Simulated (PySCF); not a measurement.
BBrH3 (charge −1)

The calculation's input:

```
{"job": {"kind": "inter", "xc": "wB97M-D3(BJ)", "basis": "def2-TZVPD", "pairs": false}, "charge": -1, "multiplicity": 1, "parts": [{"atoms": "0-3", "charge": 0, "multiplicity": 1}, {"atoms": "4-4", "charge": -1, "multiplicity": 1}]}
B     -0.334299     0.160002     0.208877
H     -0.082310     1.047216    -0.584105
H     -0.631307    -0.891897    -0.323944
H      0.506757     0.038964     1.078666
Br    -2.112839     0.799595     1.226663
```

Command:

```sh
OMP_NUM_THREADS=1 python cluster_run.py task.json out
```

Geometry: PBE0-D3(BJ)/def2-TZVPD.

The calculation used PySCF, wB97M-D3(BJ)/def2-TZVPD, SCF density, gas phase.

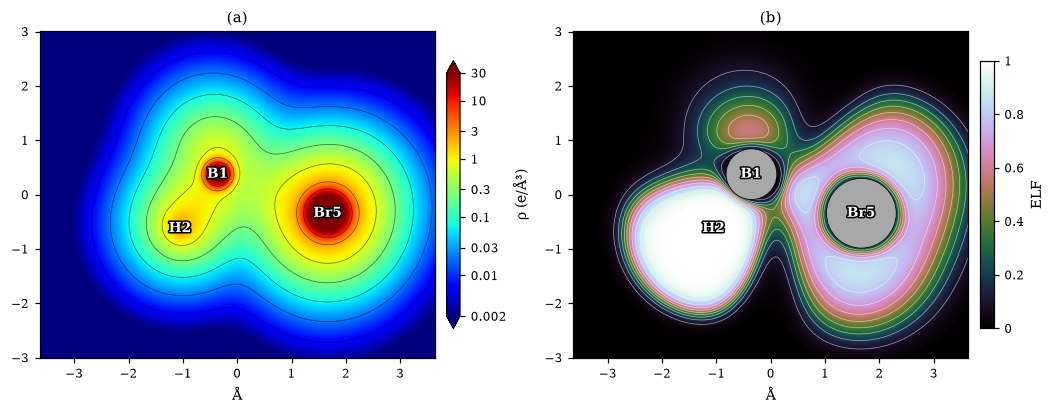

Figure 1. (a) total electron density; (b) ELF on the plane of atoms H2, B1 and Br5. Grey discs cover the atomic cores in the ELF map.

Question: Describe what can be read from this map.

Answer:
- The plane passes through B, H and Br nuclei.
- B–Br (2.15 Å): ρ is about 0.72 e/Å³ halfway, with its minimum of 0.5 e/Å³ about 0.6 Å from B; the ELF peaks at about 0.85 between the atoms; a shared but strongly polarised pair.
- B–H (1.22 Å): ρ is about 1.1 e/Å³ halfway; the ELF climbs to about 1 towards the hydrogen, as it does in any bond to H: a covalent bond by its length.
- The ELF also peaks beside Br5, away from the bonds: lone-pair regions.

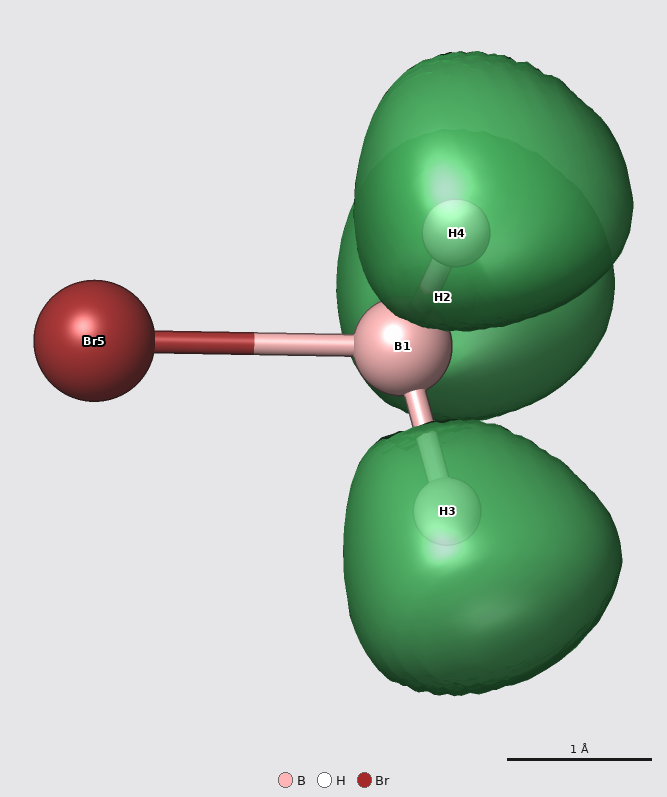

Figure 2. Isosurface of the ELF at 0.9 (green), seen at a tilt. Only the valence region is drawn (cores and ρ < 0.01 e/Å³ removed).

Question: Describe the localisation domains.

Answer: At this value the surface marks out three regions around hydrogen nuclei.

Cost: the PySCF run behind this (5 atoms in its input) took 20 s on one thread of Arm Neoverse N1, with a peak memory of 0.51 GiB. The host was shared with other jobs.
